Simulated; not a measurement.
# An O vacancy in rocksalt SrO, 63 atoms, charge 0

Aim: the barrier for an atom's jump, from a relaxed start and a climbing-image band; single points by other levels frame it (PBEsol and HSE06).

Method: density functional theory, PAW datasets, plane waves.

### 1 Starting point

63 atoms (31 O, 32 Sr); a = 10.245 Å, b = 10.245 Å, c = 10.245 Å, α = 90.00°, β = 90.00°, γ = 90.00°. All atoms were shaken off their sites by about 0.02 Å along each axis; atoms next to an added one may be pushed further to make room. Defect site 1: (0.250, 0.500, 0.500).

Steps to follow: (2) PBEsol relaxation at the single k point (¼, ¼, ¼), on 1 × NVIDIA GB200 with 8 threads of Arm Neoverse-V2; (3) HSE06 single point at the single k point (¼, ¼, ¼), on 1 × NVIDIA GB200 with 8 threads of Arm Neoverse-V2; (4) PBEsol band at the single k point (¼, ¼, ¼), on 1 × NVIDIA GB200 with 8 threads of Arm Neoverse-V2; (5) HSE06 single point at the single k point (¼, ¼, ¼), on 1 × NVIDIA GB200 with 8 threads of Arm Neoverse-V2.

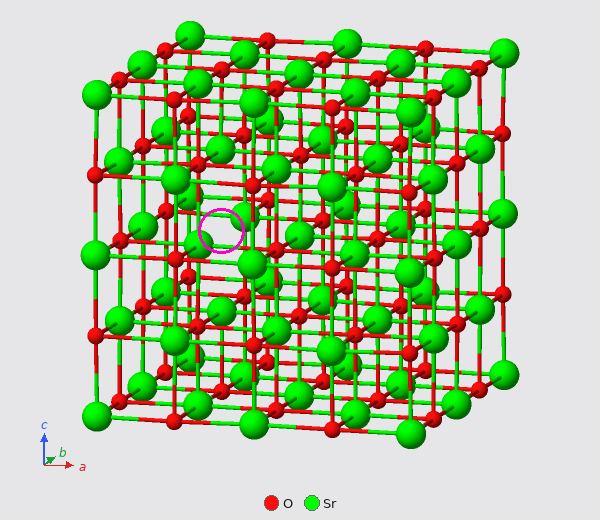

The starting cell, seen slightly off an axis (oxygen red, strontium green). Rings mark the defect. Atoms on faces are repeated.

### 2 Relaxing the atoms with PBEsol

Contents of in.yaml:

```yaml
crystal:
  lattice:
    - [10.245493, 0.000000, 0.000000]
    - [0.000000, 10.245493, 0.000000]
    - [0.000000, 0.000000, 10.245493]
  atoms:
    - { symbol: O, position: [0.248296, 0.999981, 0.998509] }
    - { symbol: O, position: [0.252392, 0.003111, 0.502723] }
    - { symbol: O, position: [0.252171, 0.498502, 0.000910] }
    - { symbol: O, position: [0.751441, 0.002612, 0.000453] }
    - { symbol: O, position: [0.752206, 0.999005, 0.503176] }
    - { symbol: O, position: [0.749631, 0.499299, 0.000047] }
    - { symbol: O, position: [0.747385, 0.499949, 0.501193] }
    - { symbol: O, position: [0.001107, 0.246140, 0.001415] }
    - { symbol: O, position: [0.003842, 0.248487, 0.501755] }
    - { symbol: O, position: [0.997193, 0.750439, 0.999543] }
    - { symbol: O, position: [0.000722, 0.749986, 0.501821] }
    - { symbol: O, position: [0.499442, 0.248581, 0.001398] }
    - { symbol: O, position: [0.499458, 0.250614, 0.498882] }
    - { symbol: O, position: [0.502035, 0.751178, 0.998681] }
    - { symbol: O, position: [0.499702, 0.750455, 0.499453] }
    - { symbol: O, position: [0.998058, 0.000873, 0.251158] }
    - { symbol: O, position: [0.996506, 0.000669, 0.750903] }
    - { symbol: O, position: [0.001798, 0.499209, 0.250580] }
    - { symbol: O, position: [0.001307, 0.497567, 0.750613] }
    - { symbol: O, position: [0.503226, 0.998943, 0.249279] }
    - { symbol: O, position: [0.499195, 0.999660, 0.745494] }
    - { symbol: O, position: [0.497479, 0.503276, 0.247538] }
    - { symbol: O, position: [0.503220, 0.501749, 0.747808] }
    - { symbol: O, position: [0.248642, 0.247243, 0.248783] }
    - { symbol: O, position: [0.250871, 0.249463, 0.751896] }
    - { symbol: O, position: [0.250286, 0.750323, 0.249815] }
    - { symbol: O, position: [0.247459, 0.752092, 0.750187] }
    - { symbol: O, position: [0.750844, 0.249309, 0.249493] }
    - { symbol: O, position: [0.754005, 0.250999, 0.748935] }
    - { symbol: O, position: [0.748137, 0.752012, 0.246769] }
    - { symbol: O, position: [0.748253, 0.748708, 0.750752] }
    - { symbol: Sr, position: [0.001848, 0.002035, 0.000354] }
    - { symbol: Sr, position: [0.998009, 0.999529, 0.502005] }
    - { symbol: Sr, position: [0.999219, 0.497346, 0.001351] }
    - { symbol: Sr, position: [0.999893, 0.502998, 0.498340] }
    - { symbol: Sr, position: [0.502646, 0.000900, 0.003012] }
    - { symbol: Sr, position: [0.498440, 0.997785, 0.501308] }
    - { symbol: Sr, position: [0.498874, 0.497005, 0.000837] }
    - { symbol: Sr, position: [0.499654, 0.501223, 0.497034] }
    - { symbol: Sr, position: [0.250268, 0.249665, 0.002984] }
    - { symbol: Sr, position: [0.252677, 0.247679, 0.502330] }
    - { symbol: Sr, position: [0.249882, 0.750926, 0.000945] }
    - { symbol: Sr, position: [0.251221, 0.750492, 0.496780] }
    - { symbol: Sr, position: [0.751733, 0.250449, 0.001629] }
    - { symbol: Sr, position: [0.749667, 0.248851, 0.499096] }
    - { symbol: Sr, position: [0.747812, 0.749691, 0.001787] }
    - { symbol: Sr, position: [0.748075, 0.748943, 0.498677] }
    - { symbol: Sr, position: [0.250867, 0.999407, 0.249869] }
    - { symbol: Sr, position: [0.253188, 0.000553, 0.750538] }
    - { symbol: Sr, position: [0.251866, 0.499435, 0.249252] }
    - { symbol: Sr, position: [0.247671, 0.500060, 0.751080] }
    - { symbol: Sr, position: [0.749921, 0.998263, 0.245736] }
    - { symbol: Sr, position: [0.751420, 0.000746, 0.754440] }
    - { symbol: Sr, position: [0.747354, 0.500362, 0.248753] }
    - { symbol: Sr, position: [0.749492, 0.496151, 0.750943] }
    - { symbol: Sr, position: [0.000365, 0.250857, 0.251785] }
    - { symbol: Sr, position: [0.998929, 0.247228, 0.746419] }
    - { symbol: Sr, position: [0.999842, 0.747932, 0.250071] }
    - { symbol: Sr, position: [0.999407, 0.751574, 0.749108] }
    - { symbol: Sr, position: [0.500428, 0.251625, 0.247369] }
    - { symbol: Sr, position: [0.499467, 0.251565, 0.750235] }
    - { symbol: Sr, position: [0.497781, 0.752787, 0.251086] }
    - { symbol: Sr, position: [0.499283, 0.750030, 0.748278] }
  symmetry: { detect: false }
kpoints:
  mp_grid: { grid: [1, 1, 1], shift: [0.25, 0.25, 0.25] }
hamiltonian:
  xc: pbesol
scf:
  occupations: { method: fermi_dirac, width: 0.01 }
relax:
  f_tol: 0.03
  max_steps: 80
  escape_saddle: false
  adjacent_minimum: "off"
output:
  forces: true
  eigenvalues: true
  populations: true
```

Started as:

```console
$ dft run in.yaml --threads 8 --pin off --max-ram 118750MiB --runs-dir r --events-out ev --progress --plain --backend cuda --devices 0, --max-vram 170GiB
```

From the report of the run (the log itself wasn't saved):

```
                           item             value
                    plane waves             21079
                       k points                 1
                          bands               316
                      electrons               506
SCF iterations of the last step                 8
               free energy (eV)      -129230.9306
        E at zero smearing (eV)      -129230.9306
              Fermi energy (eV)            11.134
           largest force (eV/Å)  0.027 on atom 51
```

Wall time 2.8 s (1 × NVIDIA GB200 with 8 threads of Arm Neoverse-V2, shared host); peak host memory 1.9 GiB.

Step by step:

```
accepted step  energy change (eV)  largest force component (eV/Å)  SCF cycles
            1               0.000                           0.622           6
            2              -0.306                           0.020           8
```

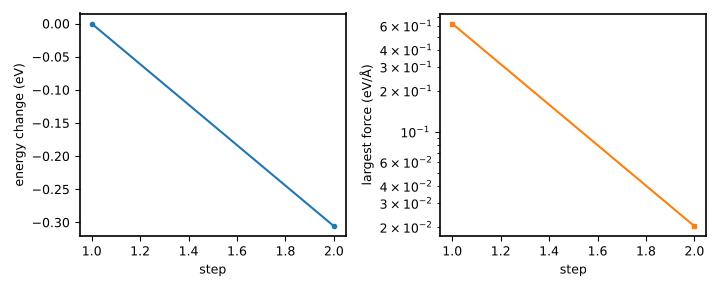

Energy and largest force component along the relaxation.

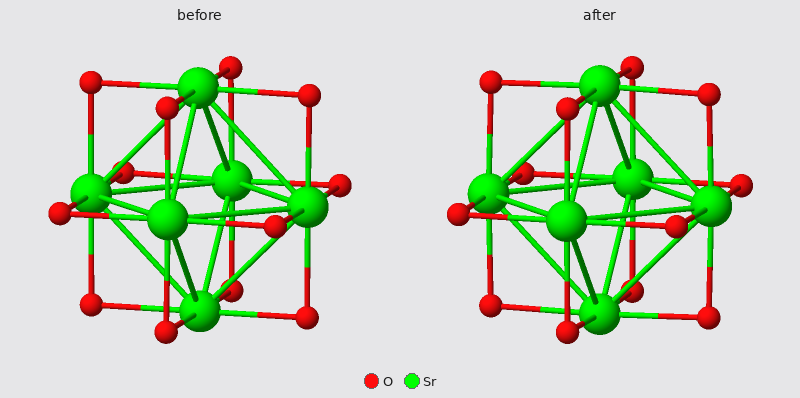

The atoms within about 4 Å of the defect, before and after.

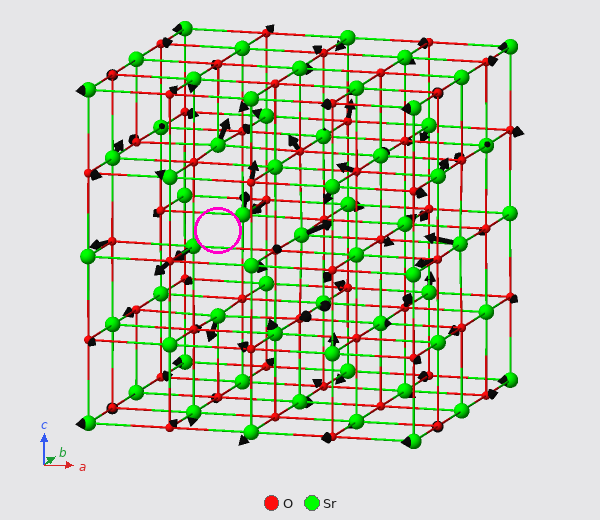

The relaxed cell; black arrows show the larger shifts of the atoms, drawn 15 times longer.

Distances from the vacant site:

```
atom  before (Å)  after (Å)  own shift (Å)
Sr51       2.573      2.627          0.059
Sr50       2.569      2.627          0.062
Sr43       2.567      2.628          0.071
Sr35       2.563      2.628          0.075
Sr39       2.558      2.630          0.079
Sr41       2.585      2.630          0.058
 O11       3.617      3.634          0.025
 O25       3.640      3.636          0.012
```

At the single k point (¼, ¼, ¼) the filled levels end at 10.794 eV and the empty ones begin at 11.475 eV, a spacing of 0.68 eV. This point lies off Γ, so the spacing can exceed the gap by much.

### 3 HSE06 single point

Contents of in.yaml:

```yaml
crystal:
  lattice:
    - [10.245493, 0.000000, 0.000000]
    - [0.000000, 10.245493, 0.000000]
    - [0.000000, 0.000000, 10.245493]
  atoms:
    - { symbol: O, position: [0.250044, 0.999958, 0.000173] }
    - { symbol: O, position: [0.250243, 0.999734, 0.500074] }
    - { symbol: O, position: [0.250422, 0.499920, 0.999845] }
    - { symbol: O, position: [0.749935, 0.999890, 0.000191] }
    - { symbol: O, position: [0.750144, 0.000016, 0.500083] }
    - { symbol: O, position: [0.750093, 0.499876, 0.000237] }
    - { symbol: O, position: [0.750361, 0.499871, 0.500154] }
    - { symbol: O, position: [0.000064, 0.249621, 0.000258] }
    - { symbol: O, position: [0.999157, 0.248489, 0.500066] }
    - { symbol: O, position: [0.000038, 0.749720, 0.000214] }
    - { symbol: O, position: [0.999054, 0.750613, 0.500118] }
    - { symbol: O, position: [0.500125, 0.249907, 0.000013] }
    - { symbol: O, position: [0.500913, 0.249028, 0.499779] }
    - { symbol: O, position: [0.500107, 0.750057, 0.000008] }
    - { symbol: O, position: [0.501349, 0.751092, 0.499915] }
    - { symbol: O, position: [0.000068, 0.999823, 0.250145] }
    - { symbol: O, position: [0.999787, 0.999907, 0.750198] }
    - { symbol: O, position: [0.998858, 0.499800, 0.248860] }
    - { symbol: O, position: [0.999364, 0.499875, 0.751228] }
    - { symbol: O, position: [0.500141, 0.999908, 0.249767] }
    - { symbol: O, position: [0.499990, 0.000131, 0.749771] }
    - { symbol: O, position: [0.500837, 0.500035, 0.248902] }
    - { symbol: O, position: [0.501442, 0.500128, 0.751105] }
    - { symbol: O, position: [0.250013, 0.248727, 0.248873] }
    - { symbol: O, position: [0.250251, 0.249110, 0.750952] }
    - { symbol: O, position: [0.250022, 0.750926, 0.249076] }
    - { symbol: O, position: [0.250006, 0.751196, 0.751454] }
    - { symbol: O, position: [0.749890, 0.249972, 0.250068] }
    - { symbol: O, position: [0.750133, 0.250107, 0.750113] }
    - { symbol: O, position: [0.750021, 0.749930, 0.250012] }
    - { symbol: O, position: [0.749891, 0.749949, 0.750029] }
    - { symbol: Sr, position: [0.999871, 0.999973, 0.000142] }
    - { symbol: Sr, position: [0.998653, 0.999707, 0.500066] }
    - { symbol: Sr, position: [0.998701, 0.499868, 0.999949] }
    - { symbol: Sr, position: [0.993468, 0.499893, 0.499918] }
    - { symbol: Sr, position: [0.500367, 0.000044, 0.000100] }
    - { symbol: Sr, position: [0.501345, 0.999893, 0.500125] }
    - { symbol: Sr, position: [0.501215, 0.499828, 0.999975] }
    - { symbol: Sr, position: [0.506690, 0.500227, 0.500061] }
    - { symbol: Sr, position: [0.249991, 0.248746, 0.000011] }
    - { symbol: Sr, position: [0.250011, 0.243294, 0.499921] }
    - { symbol: Sr, position: [0.249995, 0.751266, 0.000041] }
    - { symbol: Sr, position: [0.250157, 0.756494, 0.500120] }
    - { symbol: Sr, position: [0.750146, 0.249449, 0.000133] }
    - { symbol: Sr, position: [0.749908, 0.248355, 0.500083] }
    - { symbol: Sr, position: [0.750067, 0.750194, 0.000186] }
    - { symbol: Sr, position: [0.749940, 0.751342, 0.500151] }
    - { symbol: Sr, position: [0.250034, 0.999937, 0.248813] }
    - { symbol: Sr, position: [0.250291, 0.999957, 0.751386] }
    - { symbol: Sr, position: [0.249880, 0.499882, 0.243550] }
    - { symbol: Sr, position: [0.249898, 0.500166, 0.756436] }
    - { symbol: Sr, position: [0.749983, 0.999731, 0.249584] }
    - { symbol: Sr, position: [0.750037, 0.999812, 0.750666] }
    - { symbol: Sr, position: [0.749942, 0.499832, 0.248750] }
    - { symbol: Sr, position: [0.750041, 0.499883, 0.751387] }
    - { symbol: Sr, position: [0.000290, 0.250178, 0.250503] }
    - { symbol: Sr, position: [0.000258, 0.250112, 0.749512] }
    - { symbol: Sr, position: [0.000401, 0.749531, 0.250334] }
    - { symbol: Sr, position: [0.000409, 0.749614, 0.749706] }
    - { symbol: Sr, position: [0.499688, 0.250337, 0.250351] }
    - { symbol: Sr, position: [0.499695, 0.250435, 0.749606] }
    - { symbol: Sr, position: [0.499566, 0.749643, 0.250199] }
    - { symbol: Sr, position: [0.499807, 0.749586, 0.749947] }
  symmetry: { detect: false }
kpoints:
  mp_grid: { grid: [1, 1, 1], shift: [0.25, 0.25, 0.25] }
hamiltonian:
  xc: hse06
scf:
  occupations: { method: fermi_dirac, width: 0.01 }
output:
  forces: true
  eigenvalues: true
  populations: true
  eigenstates: { kpoints: [[0.25, 0.25, 0.25]], e_range: [-6.0, 6.0], localisation: true }
```

Started as:

```console
$ dft run in.yaml --threads 8 --pin off --max-ram 118750MiB --runs-dir r --events-out ev --progress --plain --backend cuda --devices 0, --max-vram 170GiB
```

Only the run's report was kept, not its log:

```
                   item             value
            plane waves             21079
               k points                 1
                  bands               316
              electrons               506
         SCF iterations                18
   outer exchange loops                 2
       free energy (eV)      -131171.9216
E at zero smearing (eV)      -131171.9216
      Fermi energy (eV)            11.406
   largest force (eV/Å)  0.030 on atom 41
```

It took 13 s on 1 × NVIDIA GB200 with 8 threads of Arm Neoverse-V2, shared host; peak host memory 3.3 GiB.

Spacing of the frontier levels at the single k point (¼, ¼, ¼): 1.55 eV (10.632 to 12.180 eV). This point lies off Γ, so the spacing can exceed the gap by much.

Frontier states and how far they spread:

```
level (eV)  spin  filling  atoms sharing it  main element  its share  largest atom
      0.00  both     2.00               8.4            Sr       0.86   Sr39 (0.14)
      1.55  both     0.00              57.5            Sr       0.65             –
      1.58  both     0.00              58.6            Sr       0.64             –
      1.58  both     0.00              58.6            Sr       0.64             –
      2.11  both     0.00              56.1            Sr       0.66             –
      2.13  both     0.00              56.3            Sr       0.65             –
      2.13  both     0.00              56.3            Sr       0.65             –
```

The largest force by HSE06 is only 0.03 eV/Å (on Sr41), so the positions lie close to this level's own in this cell.

[end of part 1 of 3]
